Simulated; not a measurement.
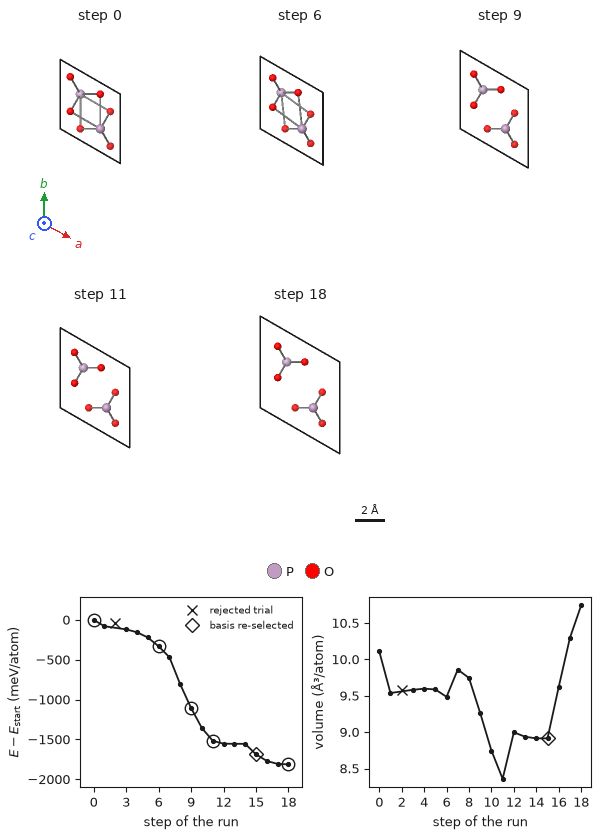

Frames of a relaxation of solid PO3 (built on the Ni3Sn (D0_19)_194 type) (coarse preliminary run), marked on the history of the run. A ball-and-stick model of the cell of the calculation, seen along the c axis.

Case: Ni3Sn (D0_19) type (P6_3/mmc, No. 194).

Level of theory: DFT PBE, scalar-relativistic, plane waves, PAW. (plane-wave cutoff 420 eV; k-point mesh 6 × 6 × 4; occupations gaussian; smearing width 0.1 eV; collinear spin; cell and atoms relaxed; force threshold 0.04 eV/Å; at most 70 steps)

Describe the path.

The run was cut off at its time limit before the relaxation converged, so the last structure is only a point on the way. The largest moves relative to the cell, 0.59 Å, are those of O atoms. P stays in place. The drawn cell changes as follows: a = b 4.882 → 6.455 Å (+32.2 %), c 3.919 → 2.381 Å (−39.2 %); the volume changes by +6.2 %. Some distances before and after: P–P 3.919 → 2.381 Å, O–P 2.441 → 3.282 Å, O–P 2.412 → 1.741 Å. The space group stays P6_3/mmc (No. 194). The energy falls by 1812 meV per atom in 16 accepted moves (18 points after the start). The largest force component goes from 1 to 0.031 eV/Å. Pressure: −10.23 GPa at the start and 0.78 GPa at the end. The line search rejected the trial step at point 2 of the run. The SCF was repeated once at an unchanged geometry on a basis and grid sized afresh for the cell, which shifted the energy by 132 meV per atom at most. The program noted that the starting moments weren't kept. The run took 3.3 min on 1 thread of Arm Neoverse V2, on a shared host, peak memory 0.39 GiB. From step 0 to 6: O atoms move most (0.28 Å), volume −6.2 %, energy −332 meV per atom. From step 6 to 9: O atoms move most (0.02 Å), volume −2.3 %, energy −774 meV per atom. From step 9 to 11: O atoms move most (0.05 Å), volume −9.8 %, energy −411 meV per atom. From step 11 to 18: O atoms move most (0.16 Å), volume +28.5 %, energy −296 meV per atom.
